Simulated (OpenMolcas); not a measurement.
# C2ClF3 (chlorotrifluoroethylene): RI-MP2/def2-TZVP (Cholesky decomposition)

Aim: the energy change on altering one bond length of C2ClF3 (chlorotrifluoroethylene) at RI-MP2/def2-TZVP (Cholesky decomposition), from 2 runs. 

Program for the calculation: OpenMolcas 26.06.

2 further runs of the same task are left out: 2 that didn't finish.

### Step 1. The structure to begin with

The species is C2ClF3 (6 atoms), meant as a singlet with charge 0. SMILES: `FC(F)=C(F)Cl`. The coordinates come from a GFN2-xTB relaxation.

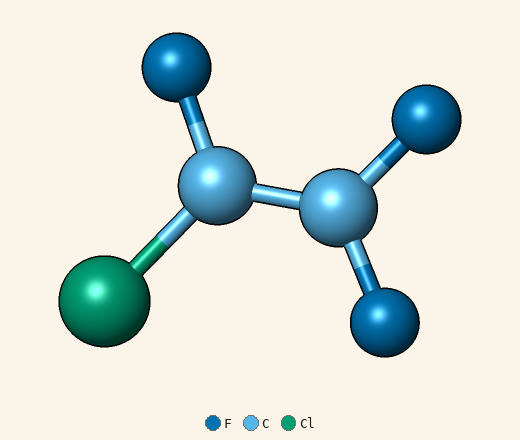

The structure, seen from a chosen angle (fluorine blue, carbon blue, chlorine teal).

### Step 2. The energy at RI-MP2/def2-TZVP (Cholesky decomposition)

Input file coord.xyz:

```xyz
6

F      0.753500    -1.669170     0.131800
C     -0.077040    -0.646760     0.235640
F     -1.177330    -0.979550     0.887500
C      0.151140     0.571920    -0.249990
F      1.284840     0.841200    -0.899610
Cl    -0.935120     1.882370    -0.105330
```

Input file job.input:

```
&GATEWAY
 BasLib = $CurrDir
 Coord = coord.xyz
 Basis = def2-TZVP
 Group = NoSym

&SEWARD
 High

&SCF
 PrOrbitals = 1 1

&MBPT2
 Frozen = 10
```

The basis set def2-TZVP is read from a file made from the Basis Set Exchange's data (not shown).

Run with:

```bash
export MOLCAS_MEM=1860
pymolcas job.input > job.log
```

The program printed:

```text
--- Start Module: gateway ---
[...]
--- Stop Module: gateway /rc=_RC_ALL_IS_WELL_ ---
[...]
      Basis functions          192
[...]
--- Start Module: scf ---
[...]
       Convergence after  12 Iterations
[...]
::    Total SCF energy                               -833.6588666773
[...]
      Total spin, S                                     0.0000000000
[...]
      Total electronic charge=   56.000000
      Total            charge=   -0.000000
[...]
      Dipole Moment (debye):
      Origin of the operator (angstrom)=   -0.1333    0.2638   -0.0136
                   X= -4.5433E-01               Y=  2.8599E-01               Z=  1.4037E-01           Total=  5.5490E-01
      Quadrupole Moment (debye*angstrom):
[...]
--- Stop Module: scf /rc=_RC_ALL_IS_WELL_ ---
[...]
--- Start Module: mbpt2 ---
[...]
WARNING!
Default frozen orbitals as non valence orbitals is overwritten by user input.
Default values:  10
[...]
       Reference weight ( Cref**2 )         =        0.77043
::    Total MBPT2 energy                             -834.8889148131
[...]
--- Stop Module: mbpt2 /rc=_RC_ALL_IS_WELL_ ---
[...]
```

Run time: 68 s. Hardware: 1 thread of Arm Neoverse V1, shared host; peak memory 0.3 GiB.

### Step 3. The distorted shape, same level

Changes to coord.xyz since step 2:

```diff
@@ -2,3 +2,3 @@
 
-F      0.753500    -1.669170     0.131800
+F      0.836580    -1.771443     0.121413
 C     -0.077040    -0.646760     0.235640
```

Input file job.input:

```
>>> EXPORT MOLCAS_PRINT=2
&GATEWAY
BASLIB=$CurrDir
COORD=coord.xyz
BASIS=def2-TZVP
GROUP=NoSym
&SEWARD
HIGH
&SCF
PRORBITALS=1 1
&MBPT2
FROZEN=10
```

The basis set def2-TZVP is read from a file made from the Basis Set Exchange's data (not shown).

Run with:

```bash
export MOLCAS_MEM=1860
pymolcas job.input > job.log
```

The program printed:

```text
--- Start Module: gateway ---
[...]
--- Stop Module: gateway /rc=_RC_ALL_IS_WELL_ ---
[...]
      Basis functions          192
[...]
--- Start Module: scf ---
[...]
       Convergence after  12 Iterations
[...]
::    Total SCF energy                               -833.6389764788
[...]
      Total spin, S                                     0.0000000000
[...]
      Total electronic charge=   56.000000
      Total            charge=   -0.000000
[...]
      Dipole Moment (debye):
      Origin of the operator (angstrom)=   -0.1196    0.2470   -0.0153
                   X= -8.3066E-01               Y=  9.9636E-01               Z=  1.1213E-01           Total=  1.3020E+00
      Quadrupole Moment (debye*angstrom):
[...]
--- Stop Module: scf /rc=_RC_ALL_IS_WELL_ ---
[...]
--- Start Module: mbpt2 ---
[...]
WARNING!
Default frozen orbitals as non valence orbitals is overwritten by user input.
Default values:  10
[...]
       Reference weight ( Cref**2 )         =        0.76636
::    Total MBPT2 energy                             -834.8760031771
[...]
--- Stop Module: mbpt2 /rc=_RC_ALL_IS_WELL_ ---
[...]
```

Run time: 67 s. Hardware: 1 thread of Arm Neoverse V1, shared host; peak memory 0.29 GiB.

### Step 4. Summary of results

Level: RI-MP2/def2-TZVP (Cholesky decomposition), 10 core orbitals frozen.

```
                                                         quantity          value
                                        first shape: total energy  -834.88891 Eh
                  first shape: dipole moment (mean-field density)         0.55 D
                 first shape: HOMO energy (Hartree–Fock orbitals)      -10.63 eV
                 first shape: LUMO energy (Hartree–Fock orbitals)        4.33 eV
               first shape: HOMO–LUMO gap (Hartree–Fock orbitals)       14.96 eV
        first shape: correlation energy (10 core orbitals frozen)    -1230.0 mEh
                                    distorted shape: total energy  -834.87600 Eh
              distorted shape: dipole moment (mean-field density)         1.30 D
             distorted shape: HOMO energy (Hartree–Fock orbitals)      -10.97 eV
             distorted shape: LUMO energy (Hartree–Fock orbitals)        3.96 eV
           distorted shape: HOMO–LUMO gap (Hartree–Fock orbitals)       14.93 eV
    distorted shape: correlation energy (10 core orbitals frozen)    -1237.0 mEh
energy change with the F1–C2 bond stretched from 1.321 to 1.453 Å       0.351 eV
```

In words: With the F1–C2 bond stretched from 1.321 to 1.453 Å the energy rises by 0.35 eV (8.1 kcal/mol). The first shape isn't relaxed at this level, so the change isn't measured from a minimum.
